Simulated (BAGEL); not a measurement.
**C3H6 (SMILES C[C]C): UHF/STO-3G (density fitting with qzvpp-jkfit)**

What is the vertical ionisation energy of C3H6 at UHF/STO-3G (density fitting with qzvpp-jkfit)? 

The calculation is run with BAGEL 1.2.2.

10 further runs of the same task are left out: 10 set aside as unsound or not needed.

### 1 The structure to begin with

C3H6: 9 atoms, total charge 0, spin state triplet. As SMILES, `C[C]C`. The shape is that of a GFN2-xTB optimisation.

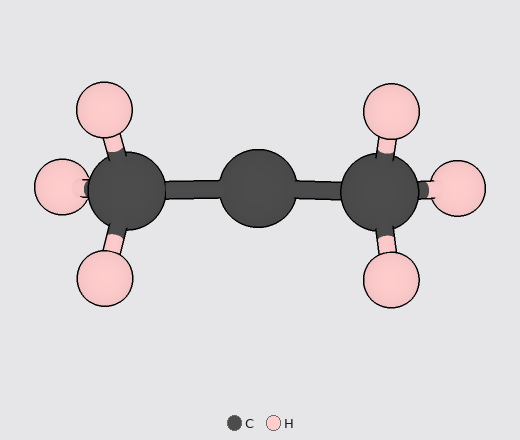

Viewed from a chosen angle; carbon dark grey, hydrogen pink.

### 2 The energy at UHF/STO-3G (density fitting with qzvpp-jkfit)

Input file job.json:

```json
{ "bagel": [

{
  "title": "molecule",
  "basis": "sto-3g",
  "df_basis": "qzvpp-jkfit",
  "angstrom": "true",
  "geometry": [
    { "atom": "C", "xyz": [   -0.672380,    0.760400,   -0.868890 ] },
    { "atom": "C", "xyz": [   -0.202360,   -0.489230,   -0.298260 ] },
    { "atom": "C", "xyz": [    0.646640,   -0.823110,    0.830780 ] },
    { "atom": "H", "xyz": [   -1.313920,    0.570240,   -1.731020 ] },
    { "atom": "H", "xyz": [    0.160020,    1.393530,   -1.211720 ] },
    { "atom": "H", "xyz": [   -1.258780,    1.346350,   -0.144990 ] },
    { "atom": "H", "xyz": [    0.231850,   -0.450390,    1.779520 ] },
    { "atom": "H", "xyz": [    0.751400,   -1.905740,    0.922400 ] },
    { "atom": "H", "xyz": [    1.657520,   -0.402040,    0.722170 ] }
  ]
},
{
  "title": "uhf",
  "nopen": 2
},
{
  "title": "print",
  "file": "orbitals.molden",
  "orbitals": "true"
}

]}
```

Run with:

```sh
$ BAGEL_NUM_THREADS=1 BAGEL job.json > job.out
```

Log:

```text
* using 1 threads per process

  ===============================================================
  ===============================================================

  *** Geometry ***

  { "atom" : "C", "xyz" : [     -1.270614,      1.436948,     -1.641964 ] },
  { "atom" : "C", "xyz" : [     -0.382405,     -0.924511,     -0.563630 ] },
  { "atom" : "C", "xyz" : [      1.221973,     -1.555452,      1.569947 ] },
  { "atom" : "H", "xyz" : [     -2.482949,      1.077597,     -3.271154 ] },
  { "atom" : "H", "xyz" : [      0.302394,      2.633390,     -2.289819 ] },
  { "atom" : "H", "xyz" : [     -2.378749,      2.544233,     -0.273991 ] },
  { "atom" : "H", "xyz" : [      0.438133,     -0.851114,      3.362805 ] },
  { "atom" : "H", "xyz" : [      1.419940,     -3.601327,      1.743083 ] },
  { "atom" : "H", "xyz" : [      3.132259,     -0.759745,      1.364704 ] },

  Number of auxiliary basis functions:      333

  Since a DF basis is specified, we compute 2- and 3-index integrals:
    o Being stored without compression. Storage requirement is 0.001 GB

  Number of basis functions:       21
  Number of electrons      :       24

    * METHOD: MOLECULE                             0.07

  *** Open-shell HF ***

  === Nuclear Repulsion ===
    68.8152890922

      * DIIS with orbital gradients will be used.

  === UHF iteration (sto-3g) ===
      0       -115.54500061          0.02861647           0.01
      1       -115.59992754          0.00965950           0.01
      2       -115.60771060          0.00381129           0.01
      3       -115.60952724          0.00097258           0.01
      4       -115.60972725          0.00022259           0.01
      5       -115.60976710          0.00004165           0.01
      6       -115.60977350          0.00001642           0.01
      7       -115.60977522          0.00000303           0.01
      8       -115.60977533          0.00000189           0.01
      9       -115.60977536          0.00000109           0.01
     10       -115.60977537          0.00000010           0.01
     11       -115.60977537          0.00000003           0.01
     12       -115.60977537          0.00000001           0.01
    * SCF iteration converged.

    * S^2 (UHF) is 2.0202

    * Permanent dipole moment:
           (   -0.027605,    -0.066953,    -0.041061) a.u.

    * METHOD: UHF                                  0.15

    * METHOD: PRINT                                0.00

  ===============================================================
```

Run time: 0.39 s. Hardware: 1 thread of Arm Neoverse V2, shared host.

### 3 The doublet cation at the same level

Input file calc.json:

```json
{ "bagel": [

{
  "title": "molecule",
  "basis": "sto-3g",
  "df_basis": "qzvpp-jkfit",
  "angstrom": true,
  "geometry": [
    { "atom": "C", "xyz": [   -0.672380,    0.760400,   -0.868890 ] },
    { "atom": "C", "xyz": [   -0.202360,   -0.489230,   -0.298260 ] },
    { "atom": "C", "xyz": [    0.646640,   -0.823110,    0.830780 ] },
    { "atom": "H", "xyz": [   -1.313920,    0.570240,   -1.731020 ] },
    { "atom": "H", "xyz": [    0.160020,    1.393530,   -1.211720 ] },
    { "atom": "H", "xyz": [   -1.258780,    1.346350,   -0.144990 ] },
    { "atom": "H", "xyz": [    0.231850,   -0.450390,    1.779520 ] },
    { "atom": "H", "xyz": [    0.751400,   -1.905740,    0.922400 ] },
    { "atom": "H", "xyz": [    1.657520,   -0.402040,    0.722170 ] }
  ]
},
{
  "title": "uhf",
  "charge": 1,
  "nopen": 1
},
{
  "title": "print",
  "file": "orbitals.molden",
  "orbitals": true
}

]}
```

Run with:

```sh
$ BAGEL_NUM_THREADS=1 BAGEL calc.json > calc.out
```

Log:

```text
* using 1 threads per process

  ===============================================================
  ===============================================================

  *** Geometry ***

  { "atom" : "C", "xyz" : [     -1.270614,      1.436948,     -1.641964 ] },
  { "atom" : "C", "xyz" : [     -0.382405,     -0.924511,     -0.563630 ] },
  { "atom" : "C", "xyz" : [      1.221973,     -1.555452,      1.569947 ] },
  { "atom" : "H", "xyz" : [     -2.482949,      1.077597,     -3.271154 ] },
  { "atom" : "H", "xyz" : [      0.302394,      2.633390,     -2.289819 ] },
  { "atom" : "H", "xyz" : [     -2.378749,      2.544233,     -0.273991 ] },
  { "atom" : "H", "xyz" : [      0.438133,     -0.851114,      3.362805 ] },
  { "atom" : "H", "xyz" : [      1.419940,     -3.601327,      1.743083 ] },
  { "atom" : "H", "xyz" : [      3.132259,     -0.759745,      1.364704 ] },

  Number of auxiliary basis functions:      333

  Since a DF basis is specified, we compute 2- and 3-index integrals:
    o Being stored without compression. Storage requirement is 0.001 GB

  Number of basis functions:       21
  Number of electrons      :       24

    * METHOD: MOLECULE                             0.07

  *** Open-shell HF ***

  === Nuclear Repulsion ===
    68.8152890922

      * DIIS with orbital gradients will be used.

  === UHF iteration (sto-3g) ===
      0       -115.30880985          0.03576492           0.01
      1       -115.37366761          0.00852577           0.01
      2       -115.37853872          0.00321642           0.01
      3       -115.37953548          0.00079654           0.01
      4       -115.37964281          0.00018234           0.01
      5       -115.37965877          0.00004169           0.01
      6       -115.37966096          0.00001829           0.01
      7       -115.37966161          0.00000606           0.01
      8       -115.37966171          0.00000141           0.01
      9       -115.37966171          0.00000047           0.01
     10       -115.37966172          0.00000028           0.01
     11       -115.37966172          0.00000020           0.01
     12       -115.37966172          0.00000013           0.01
     13       -115.37966172          0.00000007           0.01
     14       -115.37966172          0.00000002           0.01
     15       -115.37966172          0.00000002           0.01
     16       -115.37966172          0.00000001           0.01
    * SCF iteration converged.

    * S^2 (UHF) is 0.7543

    * Permanent dipole moment:
           (   -0.003534,    -0.004921,    -0.002156) a.u.

    * METHOD: UHF                                  0.18

    * METHOD: PRINT                                0.00

  ===============================================================
```

Wall time 0.42 s (1 thread of Arm Neoverse V2, shared host).

### 4 What came out

At UHF/STO-3G (density fitting with qzvpp-jkfit):

```
                                          quantity          value
                        triplet C3H6: total energy  -115.60978 Eh
                       triplet C3H6: dipole moment         0.21 D
                                triplet C3H6: ⟨S²⟩          2.020
                      doublet cation: total energy  -115.37966 Eh
                              doublet cation: ⟨S²⟩          0.754
vertical ionisation energy (to the doublet cation)       6.262 eV
```

**Reading.** The vertical ionisation energy comes to 6.26 eV (604 kJ/mol). In a minimal basis such a difference can be off by several eV, whatever the method.
